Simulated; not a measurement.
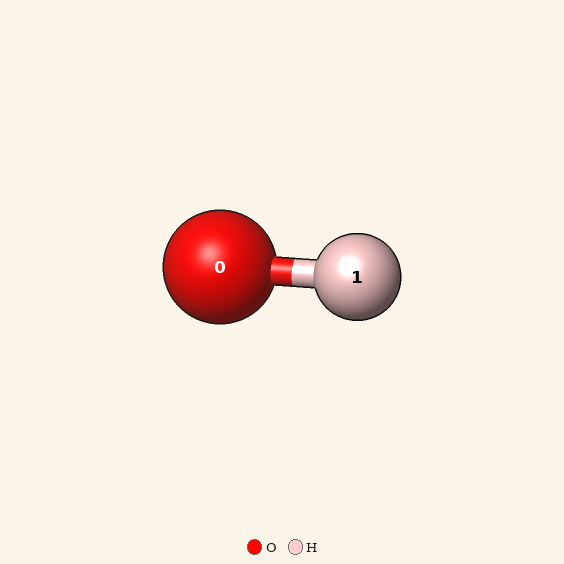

Starting geometry of the run. Atoms are numbered from 0, in the order of the input.

Input:

```yaml
crystal:
  periodic: [false, false, false]
  atoms:
    - {symbol: O, position_ang: [0.411825, -0.131847, 0.212465]}
    - {symbol: H, position_ang: [-0.411825, 0.131847, -0.212465]}
basis:
  gaussian: {orbitals: def2-SVP}
total_charge: -1
magnetization: {spin_polarized: true, initial_magnetization: 0}
hamiltonian: {xc: {name: BLYP}, dispersion: d3bj}
md: {timestep: 0.5 fs, n_steps: 50, ensemble: nve, temperature: 300, initial_velocities: maxwell_boltzmann, seed: 907}
```

Command:

```sh
dft run in.yaml --threads 2 --pin off --events-out ev --progress --plain --max-ram 32768MiB --backend cpu
```

What the program printed (its end):

```
mean field -2058.27399694 eV, -75.6401742393 hartree, gradient 1.4e-5 eV, S^2 0.000000; 0 other end points of the search recorded, 0 dependent functions left out
the calculation of the forces begins
reference -2058.27414445 eV, -75.6401796602 hartree; 5, 5 occupied and 14, 14 virtual orbitals, 201 factors
md step    48: t =    24.00 fs  T =  1043.6 K  F+E_penalty+E_count = -2058.28237368 eV  E_kin = 0.044966 eV  conserved = -2058.23740797 eV  (22 SCF iters)
these checks for a lower state are left out or cut short: starts, cluster_reference, orbital_swaps, neighbouring_geometries, increment
201 factors; their error is unknown
mean field -2058.27010933 eV, -75.6400313722 hartree, gradient 1.3e-5 eV, S^2 0.000000; 0 other end points of the search recorded, 0 dependent functions left out
the calculation of the forces begins
reference -2058.27025896 eV, -75.6400368712 hartree; 5, 5 occupied and 14, 14 virtual orbitals, 201 factors
md step    49: t =    24.50 fs  T =   957.1 K  F+E_penalty+E_count = -2058.27849031 eV  E_kin = 0.041239 eV  conserved = -2058.23725145 eV  (22 SCF iters)
these checks for a lower state are left out or cut short: starts, cluster_reference, orbital_swaps, neighbouring_geometries, increment
201 factors; their error is unknown
mean field -2058.26004711 eV, -75.6396615924 hartree, gradient 1.3e-5 eV, S^2 0.000000; 0 other end points of the search recorded, 0 dependent functions left out
the calculation of the forces begins
reference -2058.26019862 eV, -75.6396671605 hartree; 5, 5 occupied and 14, 14 virtual orbitals, 201 factors
201 factors; their error is unknown
mean field -2058.26004711 eV, -75.6396615924 hartree, gradient 1.3e-5 eV, S^2 0.000000; 1 other end points of the search recorded, 0 dependent functions left out
the calculation of the forces begins
reference -2058.26019862 eV, -75.6396671605 hartree; 5, 5 occupied and 14, 14 virtual orbitals, 201 factors
md step    50: t =    25.00 fs  T =   729.4 K  F+E_penalty+E_count = -2058.26843327 eV  E_kin = 0.031428 eV  conserved = -2058.23700487 eV  (23 SCF iters)
Total energy: -2058.26858479 eV, -75.6399753464 hartree
Atom 0 at     0.415334    -0.132970     0.214275 Å, force    -0.799797     0.256057    -0.412624 eV/Å
Atom 1 at    -0.467513     0.149676    -0.241195 Å, force     0.799797    -0.256057     0.412624 eV/Å
Dipole moment:    -0.150625     0.048223    -0.077709 e Å
```

The run converged.

The run behind this (2 atoms in its input) took 10 s (wall time) on 2 threads (processor not recorded). The program was a development build.
